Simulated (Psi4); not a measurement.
CH5ClNSi: single-point calculation

System: CH5ClNSi, multiplicity 2.
Method: MP2/def2-SVP, UHF (Psi4 1.11).

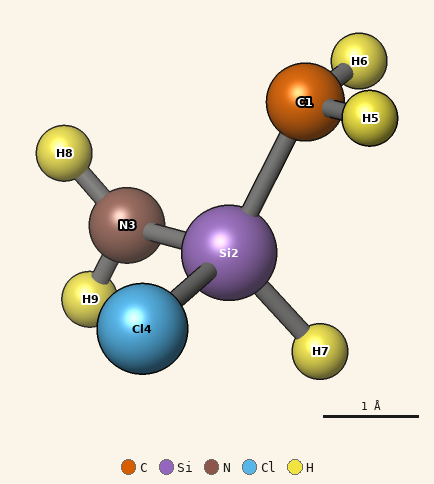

Fig. 1: The structure as given in the input (ball-and-stick view, seen at a tilt; atoms are numbered from 1 in the order of the input).

## The input (calc.inp)
```
memory 1.6 GB

molecule mol {
  0 2
  C     -0.924300     0.960300    -0.429600
  Si    -0.055600    -0.637600    -0.073400
  N      1.200800    -0.379200     1.050800
  Cl     0.594900    -1.392500    -1.900800
  H     -1.720000     0.809500    -1.161600
  H     -1.359500     1.369700     0.485000
  H     -0.936500    -1.689500     0.482600
  H      1.847500     0.382600     0.917600
  H      1.662700    -1.168700     1.473800
  symmetry c1
}

set {
  reference uhf
  num_frozen_docc 12
}

e_tot, wfn = energy('mp2/def2-SVP', return_wfn=True)
```

Launched with:
```bash
psi4 -i calc.inp -o calc.out -n 1
```

## Log
```
Psi4 1.11 release

    SCF Algorithm Type (re)set to DF.

   => Loading Basis Set <=

    Name: DEF2-SVP
    Role: ORBITAL
    Keyword: BASIS

         ---------------------------------------------------------
                                   SCF
                              UHF Reference
                        1 Threads,   1525 MiB Core
         ---------------------------------------------------------

  ==> Geometry <==

    Molecular point group: c1
    Full point group: C1

    Geometry (in Angstrom), charge = 0, multiplicity = 2:

       Center              X                  Y                   Z               Mass
    ------------   -----------------  -----------------  -----------------  -----------------
         C           -1.184556546948     1.605247383310     0.174184416610    12.000000000000
         SI          -0.315856546948     0.007347383310     0.530384416610    27.976926534650
         N            0.940543453052     0.265747383310     1.654584416610    14.003074004430
         CL           0.334643453052    -0.747552616690    -1.297015583390    34.968852682000
         H           -1.980256546948     1.454447383310    -0.557815583390     1.007825032230
         H           -1.619756546948     2.014647383310     1.088784416610     1.007825032230
         H           -1.196756546948    -1.044552616690     1.086384416610     1.007825032230
         H            1.587243453052     1.027547383310     1.521384416610     1.007825032230
         H            1.402443453052    -0.523752616690     2.077584416610     1.007825032230

  Running in c1 symmetry.

  Rotational constants: A =      0.20588  B =      0.11036  C =      0.07946 [cm^-1]
  Rotational constants: A =   6172.26456  B =   3308.62191  C =   2382.18664 [MHz]
  Nuclear repulsion =  211.337450667552673

  Charge       = 0
  Multiplicity = 2
  Electrons    = 49
  Nalpha       = 25
  Nbeta        = 24

  ==> Algorithm <==

  SCF Algorithm Type is DF.
  DIIS enabled.
  MOM disabled.
  Fractional occupation disabled.
  Guess Type is SAD.
  Energy threshold   = 1.00e-08
  Density threshold  = 1.00e-08
  Integral threshold = 1.00e-12

  ==> Primary Basis <==

  Basis Set: DEF2-SVP
    Blend: DEF2-SVP
    Number of shells: 43
    Number of basis functions: 89
    Number of Cartesian functions: 93
    Spherical Harmonics?: true
    Max angular momentum: 2

   => Loading Basis Set <=

    Name: (DEF2-SVP AUX)
    Role: JKFIT
    Keyword: DF_BASIS_SCF

  ==> Integral Setup <==

  DFHelper Memory: AOs need 0.032 GiB; user supplied 1.118 GiB.
  SCF_SUBTYPE=INCORE selected. In-core MEM_DF algorithm will be used.
  Using in-core AOs.

  ==> MemDFJK: Density-Fitted J/K Matrices <==

    J tasked:                   Yes
    K tasked:                   Yes
    wK tasked:                   No
    Memory [MiB]:              1144
    Algorithm:                 Core
    Schwarz Cutoff:           1E-12
    Mask sparsity (%):       1.5907
    Fitting Condition:        1E-10

   => Auxiliary Basis Set <=

  Basis Set: (DEF2-SVP AUX)
    Blend: DEF2-UNIVERSAL-JKFIT
    Number of shells: 156
    Number of basis functions: 498
    Number of Cartesian functions: 592
    Spherical Harmonics?: true
    Max angular momentum: 4

  Minimum eigenvalue in the overlap matrix is 8.4312714090E-03.
  Reciprocal condition number of the overlap matrix is 1.7140756502E-03.
    Using symmetric orthogonalization.

  ==> Pre-Iterations <==

  SCF Guess: Superposition of Atomic Densities via on-the-fly atomic UHF (no occupation information).

   -------------------------
    Irrep   Nso     Nmo
   -------------------------
     A         89      89
   -------------------------
    Total      89      89
   -------------------------

  ==> Iterations <==

                           Total Energy        Delta E     RMS |[F,P]|

   @DF-UHF iter SAD:  -842.61705143086169   -8.42617e+02   0.00000e+00
   @DF-UHF iter   1:  -843.26686547021120   -6.49814e-01   5.04578e-03 DIIS/ADIIS
   @DF-UHF iter   2:  -843.36670968026556   -9.98442e-02   2.46997e-03 DIIS/ADIIS
   @DF-UHF iter   3:  -843.38985664979896   -2.31470e-02   4.96475e-04 DIIS/ADIIS
   @DF-UHF iter   4:  -843.39210101994706   -2.24437e-03   1.59594e-04 DIIS/ADIIS
   @DF-UHF iter   5:  -843.39232724236149   -2.26222e-04   6.97671e-05 DIIS
   @DF-UHF iter   6:  -843.39240622871466   -7.89864e-05   3.25437e-05 DIIS
   @DF-UHF iter   7:  -843.39242713976705   -2.09111e-05   1.18543e-05 DIIS
   @DF-UHF iter   8:  -843.39243001918749   -2.87942e-06   4.13423e-06 DIIS
   @DF-UHF iter   9:  -843.39243035943218   -3.40245e-07   1.58153e-06 DIIS
   @DF-UHF iter  10:  -843.39243041463317   -5.52010e-08   5.60787e-07 DIIS
   @DF-UHF iter  11:  -843.39243042229441   -7.66124e-09   2.55266e-07 DIIS
   @DF-UHF iter  12:  -843.39243042401233   -1.71792e-09   1.17172e-07 DIIS
   @DF-UHF iter  13:  -843.39243042436419   -3.51861e-10   4.72985e-08 DIIS
   @DF-UHF iter  14:  -843.39243042441478   -5.05906e-11   1.44728e-08 DIIS
   @DF-UHF iter  15:  -843.39243042441797   -3.18323e-12   3.94132e-09 DIIS
  Energy and wave function converged.

  ==> Post-Iterations <==

   @Spin Contamination Metric:   8.704964316E-03
   @S^2 Expected:                7.500000000E-01
   @S^2 Observed:                7.587049643E-01
   @S   Expected:                5.000000000E-01
   @S   Observed:                5.000000000E-01

    Orbital Energies [Eh]
    ---------------------

    Alpha Occupied:

       1A   -104.762804     2A    -68.799636     3A    -15.546622
       4A    -11.253019     5A    -10.527322     6A     -8.001730
       7A     -7.999513     8A     -7.999430     9A     -6.164701
      10A     -4.276449    11A     -4.275599    12A     -4.274178
      13A     -1.136977    14A     -1.069602    15A     -0.950085
      16A     -0.702978    17A     -0.668564    18A     -0.595012
      19A     -0.555536    20A     -0.527922    21A     -0.511422
      22A     -0.450538    23A     -0.441004    24A     -0.420971
      25A     -0.415621

    Alpha Virtual:

      26A      0.169467    27A      0.190580    28A      0.218452
      29A      0.237200    30A      0.243981    31A      0.259441
      32A      0.262131    33A      0.308536    34A      0.356150
      35A      0.494565    36A      0.523360    37A      0.555509
      38A      0.613793    39A      0.640259    40A      0.674565
      41A      0.734300    42A      0.752329    43A      0.784388
      44A      0.799697    45A      0.810086    46A      0.853159
      47A      0.879975    48A      0.899557    49A      0.926079
      50A      0.971088    51A      0.998886    52A      1.041826
      53A      1.060940    54A      1.073134    55A      1.102312
      56A      1.128973    57A      1.141530    58A      1.177222
      59A      1.211364    60A      1.262128    61A      1.269226
      62A      1.300765    63A      1.326415    64A      1.529679
      65A      1.558064    66A      1.645459    67A      1.656316
      68A      1.834530    69A      1.874218    70A      1.893917
      71A      1.923344    72A      1.943232    73A      2.022434
      74A      2.163298    75A      2.210327    76A      2.228339
      77A      2.375117    78A      2.456385    79A      2.470378
      80A      2.506217    81A      2.520044    82A      2.694029
      83A      2.957378    84A      2.964725    85A      3.093409
      86A      3.126554    87A      3.268651    88A      3.468906
      89A      3.700762

    Beta Occupied:

       1A   -104.762875     2A    -68.800029     3A    -15.546662
       4A    -11.227661     5A    -10.527401     6A     -8.001917
       7A     -7.999564     8A     -7.999536     9A     -6.165320
      10A     -4.276600    11A     -4.275648    12A     -4.275369
      13A     -1.136680    14A     -1.069624    15A     -0.873798
      16A     -0.696799    17A     -0.667963    18A     -0.583317
      19A     -0.546261    20A     -0.515223    21A     -0.497332
      22A     -0.447498    23A     -0.428650    24A     -0.414955

    Beta Virtual:

      25A      0.073538    26A      0.175933    27A      0.199336
      28A      0.220048    29A      0.241980    30A      0.256622
      31A      0.265314    32A      0.287794    33A      0.315958
      34A      0.360026    35A      0.501753    36A      0.525951
      37A      0.571042    38A      0.623956    39A      0.654602
      40A      0.716437    41A      0.752208    42A      0.792008
      43A      0.802159    44A      0.806468    45A      0.825065
      46A      0.876919    47A      0.889649    48A      0.912746
      49A      0.942294    50A      0.977885    51A      1.001655
      52A      1.045397    53A      1.063353    54A      1.073928
      55A      1.106065    56A      1.130066    57A      1.150917
      58A      1.179957    59A      1.214313    60A      1.264081
      61A      1.271259    62A      1.302283    63A      1.330045
      64A      1.540945    65A      1.576051    66A      1.651373
      67A      1.670111    68A      1.836018    69A      1.892219
      70A      1.899001    71A      1.935854    72A      1.951526
      73A      2.024698    74A      2.166532    75A      2.248539
      76A      2.254292    77A      2.386193    78A      2.461380
      79A      2.473861    80A      2.545802    81A      2.553999
      82A      2.714981    83A      2.957905    84A      2.965088
      85A      3.103153    86A      3.131462    87A      3.284693
      88A      3.468909    89A      3.700766

    Final Occupation by Irrep:
              A
    DOCC [    24 ]
    SOCC [     1 ]
    NA   [    25 ]
    NB   [    24 ]

  @DF-UHF Final Energy:  -843.39243042441797

   => Energetics <=

    Nuclear Repulsion Energy =            211.3374506675526732
    One-Electron Energy =               -1585.3958447839879682
    Two-Electron Energy =                 530.6659636920172716
    Total Energy =                       -843.3924304244179666

  UHF NO Occupations:
  HONO-2 :   23  A 1.9989668
  HONO-1 :   24  A 1.9978695
  HONO-0 :   25  A 1.0000000
  LUNO+0 :   26  A 0.0021305
  LUNO+1 :   27  A 0.0010332
  LUNO+2 :   28  A 0.0009917
  LUNO+3 :   29  A 0.0001911

Computation Completed

Properties will be evaluated at   0.000000,   0.000000,   0.000000 [a0]

Properties computed using the SCF density matrix

 Multipole Moments:

 ------------------------------------------------------------------------------------
     Multipole            Electronic (a.u.)      Nuclear  (a.u.)        Total (a.u.)
 ------------------------------------------------------------------------------------

 L = 1.  Multiply by 2.5417464519 to convert [e a0] to [Debye]
 Dipole X            :          2.0640873           -2.0100465            0.0540408
 Dipole Y            :         -3.1554751            3.4289492            0.2734741
 Dipole Z            :         -5.3444377            6.0842310            0.7397933
 Magnitude           :                                                    0.7905711

 ------------------------------------------------------------------------------------

	total time  =          2 seconds =       0.03 minutes

  //>>>>>>>>>>>>>>>>>>>>>>>>>>>>>>>>>>>//
  //               DFMP2               //
  //<<<<<<<<<<<<<<<<<<<<<<<<<<<<<<<<<<<//

   => Loading Basis Set <=

    Name: (DEF2-SVP AUX)
    Role: RIFIT
    Keyword: DF_BASIS_MP2

	 --------------------------------------------------------
	                          DF-MP2
	      2nd-Order Density-Fitted Moller-Plesset Theory
	              UMP2 Wavefunction,   1 Threads

	 --------------------------------------------------------

	 --------------------------------------------------------
	                 NBF =    89, NAUX =   290
	 --------------------------------------------------------
	   CLASS    FOCC     OCC    AOCC    AVIR     VIR    FVIR
	   ALPHA      12      25      13      64      64       0
	    BETA      12      24      12      65      65       0
	 --------------------------------------------------------

	-----------------------------------------------------------
	 ==================> DF-MP2 Energies <====================
	-----------------------------------------------------------
	 Reference Energy          =    -843.3924304244179666 [Eh]
	 Singles Energy            =      -0.0000000000000000 [Eh]
	 Same-Spin Energy          =      -0.1230567293515549 [Eh]
	 Opposite-Spin Energy      =      -0.3875180173748024 [Eh]
	 Correlation Energy        =      -0.5105747467263573 [Eh]
	 Total Energy              =    -843.9030051711442866 [Eh]
	-----------------------------------------------------------
	 ================> DF-SCS-MP2 Energies <==================
	-----------------------------------------------------------
	 SCS Same-Spin Scale       =       0.3333333333333333 [-]
	 SCS Opposite-Spin Scale   =       1.2000000000000000 [-]
	 SCS Same-Spin Energy      =      -0.0410189097838516 [Eh]
	 SCS Opposite-Spin Energy  =      -0.4650216208497628 [Eh]
	 SCS Correlation Energy    =      -0.5060405306336144 [Eh]
	 SCS Total Energy          =    -843.8984709550516072 [Eh]
	-----------------------------------------------------------

	total time  =          0 seconds =       0.00 minutes

    Psi4 run time: 0:00:02.46
```

## Key numbers

| quantity | value |
| --- | --- |
| outcome | converged |
| total energy | −843.903005 hartree |
| SCF energy | −843.392430 hartree |
| MP2 energy | −843.903005 hartree |
| correlation energy | −0.510575 hartree |
| basis functions | 89 |
| ⟨S²⟩ | 0.759 |
| hardware | 1 thread of Intel Xeon (Sapphire Rapids), 32 GiB of memory available, shared host |
| wall time | 4.5 s |
| peak memory | 0.22 GiB |
